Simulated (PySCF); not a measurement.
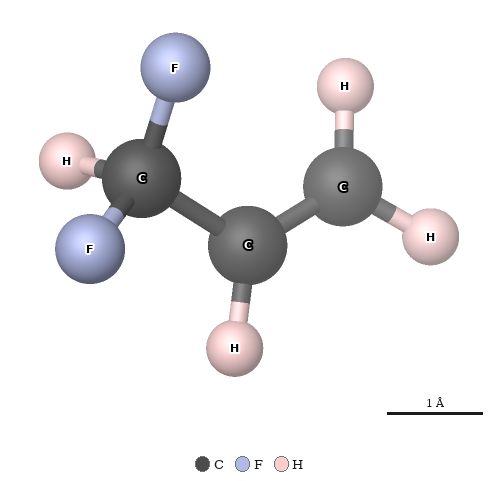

**Figure 1.** The structure (ball-and-stick view, seen at a tilt). Bond lengths as drawn: C–C 1.32 to 1.53 Å, C–F 1.32 Å and C–H 1.09 to 1.13 Å.

# Polarizability calculation, with input and output: C3H4F2 (charge +1)

System: C3H4F2, charge +1, multiplicity 2.
Method: PBE/6-31G*, UKS (PySCF 2.14.0).

The geometry comes from this level: GFN2-xTB.

**The input (job.py)**
```python
import numpy
from pyscf import gto, dft
from pyscf.prop.polarizability import uks

mol = gto.M(
    atom='''
C        0.690090      -0.202090       1.210050
C        0.535000       0.214820      -0.034680
C       -0.749130       0.057690      -0.844790
F       -1.487920      -0.978200      -0.481770
F       -0.547020       0.010950      -2.148120
H       -0.113530      -0.454490       1.898810
H        1.683960      -0.370800       1.627580
H        1.308630       0.719020      -0.615400
H       -1.320080       1.003090      -0.611670
''',
    spin=1,
    charge=1,
    basis='6-31g*',
    verbose=3,
    max_memory=1860,
)

ks = dft.UKS(mol, xc='pbe')
ks.grids.level = 6
ks.conv_tol = 1e-10
ks.kernel()
if not ks.converged:
    ks = ks.newton().run(ks.mo_coeff, ks.mo_occ)

etot = ks.e_tot
print('Final energy', etot)
pol = uks.Polarizability(ks)
alpha = pol.polarizability()
print('isotropic polarizability %.4f bohr^3' % (numpy.trace(alpha) / 3))
alpha_w = pol.polarizability_with_freq(freq=0.0774)
```

Hardware: 1 thread of Arm Neoverse V1, 24 GiB of memory available, shared host.

Launched with:
```bash
OMP_NUM_THREADS=1 python job.py
```

**What the program printed**
```
WARN: HOMO -0.294050761017453 >= LUMO -0.294050761017454

converged SCF energy = -315.648216739556  <S^2> = 0.75228992  2S+1 = 2.0022886
Final energy -315.6482167395561
isotropic polarizability 39.0007 bohr^3
```

**Results in brief**

- outcome: converged
- total energy: −315.648217 hartree
- basis functions: 78
- ⟨S²⟩: 0.752
- wall time: 5.6 min
- peak memory: 0.87 GiB

**Remarks**

The record of the run, not the program, notes: dipole of an ion depends on the origin.
